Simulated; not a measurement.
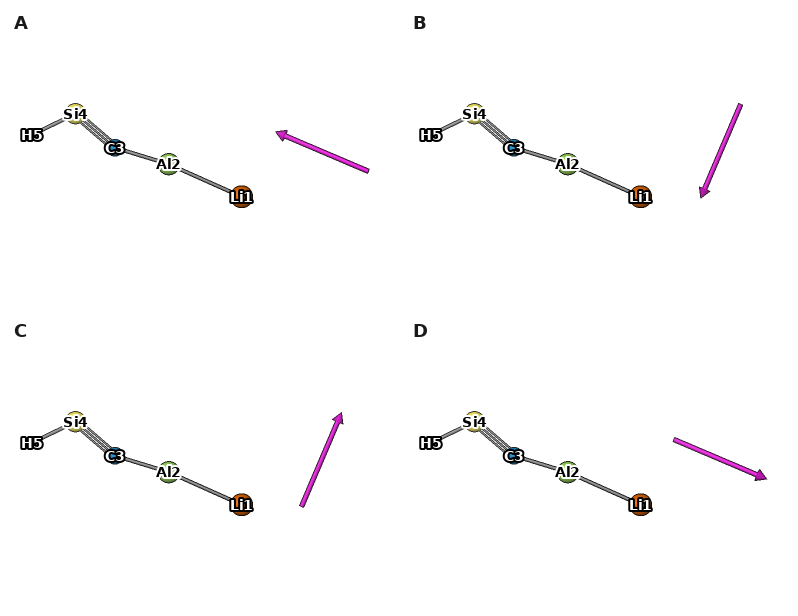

The same molecule four times, each with an arrow. State: neutral, doublet. Computed geometry: PBE0-D4/def2-TZVP optimisation. No frequency run is at hand to confirm it as a minimum. Properties computed with UKS PBE0-D4/def2-TZVP.

Which arrow points along the dipole moment, from the negative to the positive end?

D. The dipole moment is 11.31 D; it points from the side of H5 to the side of Li1 (the outermost atoms at the two ends).

Run time: the PBE0-D4/def2-TZVP relaxation behind this (5 atoms in its input) took 88 s (wall time) on 2 threads of Arm Neoverse V1. The host was shared with other jobs. The program was a development build.
